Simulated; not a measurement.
The Am²⁴⁺ ion in the configuration [Xe] 4f14 5d1 6s2 (open shells shared over both j by 2j + 1). The calculation used the in-house radial solver at this level: Dirac Kohn-Sham, LDA (Slater exchange, Perdew-Wang correlation), spin-unpolarised, spherical densities, finite nucleus.

```
Z 95
configuration [Xe] 4f14 5d1 6s2
relativity Dirac
functional lda,pw
spin unpolarised
j_filling average
nucleus finite rms 5.9048 fm
c 137.035999084
```

Launched within a batch that task.json describes:
```bash
python run_ks.py task.json out
```

Wanted: the number of electrons inside radius r (solid) and the radial density 4πr²ρ (dashed).

The count levels off at 71 electrons. Half of them lie within 0.245 bohr, 90 % within 0.637 bohr and 99 % within 1.20 bohr. The radial density has minima at 0.0172, 0.0709 and 0.200 bohr, where the count stands at 2.1, 10.8 and 30.3; these part the shells that the density resolves.

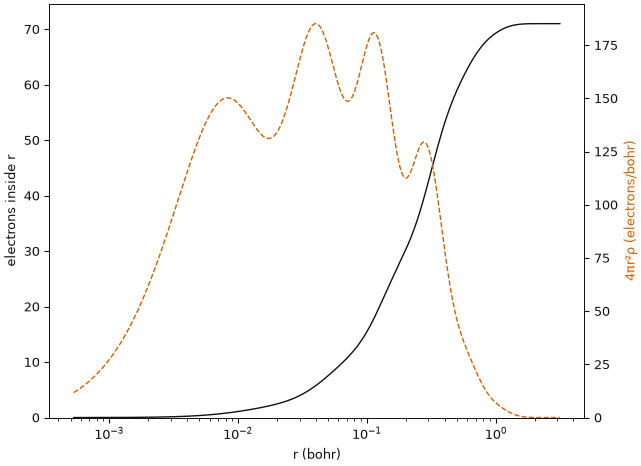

Cost: the run behind this took 0.14 s of wall time on one thread of Arm Neoverse V2. The host was shared with other jobs, which can slow a run.
